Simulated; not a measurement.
AcS₂ (space group P-3m1, No. 164): the geometry relaxed at fixed volume with DFT PBE, scalar-relativistic, plane waves, PAW; the starting structure was generated, so it need not be a known form of this composition.

```cif
data_structure
_symmetry_space_group_name_H-M 'P-3m1'
_symmetry_Int_Tables_number 164
_cell_length_a 4.6417
_cell_length_b 4.6417
_cell_length_c 5.5528
_cell_angle_alpha 90.000
_cell_angle_beta 90.000
_cell_angle_gamma 120.000
_cell_volume 103.61
loop_
_atom_site_label
_atom_site_type_symbol
_atom_site_symmetry_multiplicity
_atom_site_Wyckoff_symbol
_atom_site_fract_x
_atom_site_fract_y
_atom_site_fract_z
_atom_site_occupancy
Ac1 Ac 1 a 0.00000 0.00000 0.00000 1
S1 S 2 d 0.33333 0.66667 0.24101 1
```

Describe how the polyhedra about Ac are linked (bonds: Ac–S below 3.4 Å).

Ac: AcS6 octahedron, sharing edges with six neighbours.

They form layers of edge-sharing octahedra parallel to (001).

Centre to centre across a shared edge: 4.64 Å.

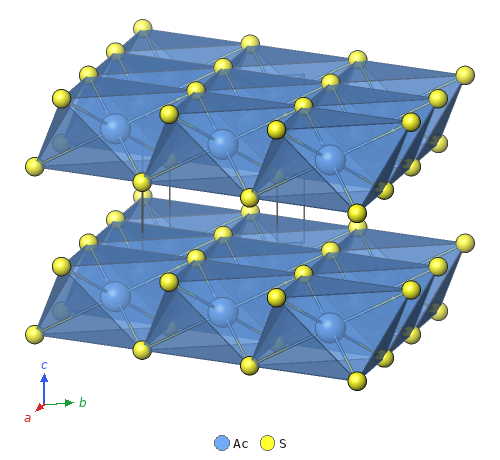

Polyhedra are drawn about Ac (bonds: Ac–S below 3.4 Å); other atoms are plain spheres.

Cost: the PBE fixed-volume relaxation behind this (3 atoms in its input) needed 64 s on 2 threads (processor not recorded). The program was a development build.
